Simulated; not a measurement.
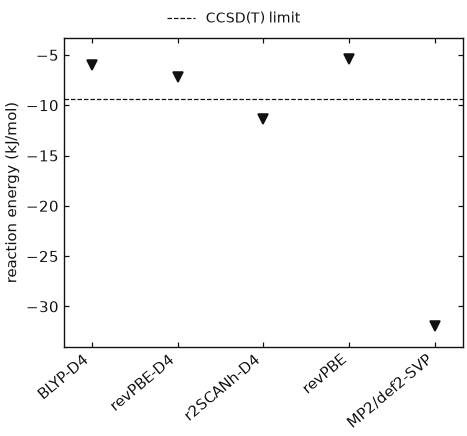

Electronic reaction energy of C₂H₃BrO (BrC1CO1) + NH₃ (N) → C₂H₅NO (NC1CO1) + HBr (Br) (SMILES in brackets) at several levels (functionals in def2-TZVPP unless a basis is named), isolated molecules at PBE0-D4 triple-zeta geometries, minima by their frequencies, no zero-point or thermal terms. The line is frozen-core CCSD(T) at the basis limit (MP2 extrapolated from triple and quadruple zeta, plus CCSD(T) less MP2 in a smaller set). No dispersion term is added to revPBE. The distance of MP2/def2-SVP to the limit includes basis error.

Q: What range do the values span, the line included?

A: From −31.9 kJ/mol (MP2/def2-SVP) to −5.4 kJ/mol (revPBE).

Q: What do zero-point energy and temperature add?

A: Zero-point change −3.4 kJ/mol; at 298.15 K and 1 bar the CCSD(T) limit plus thermal terms gives an enthalpy of reaction of −13.8 and a free energy of −10.9 kJ/mol (harmonic PBE0-D4 modes, ideal gas).

Known limits of this run: no scalar relativity up to krypton; outer-core shells are correlated without core-valence functions, which makes the correlated values less sure.
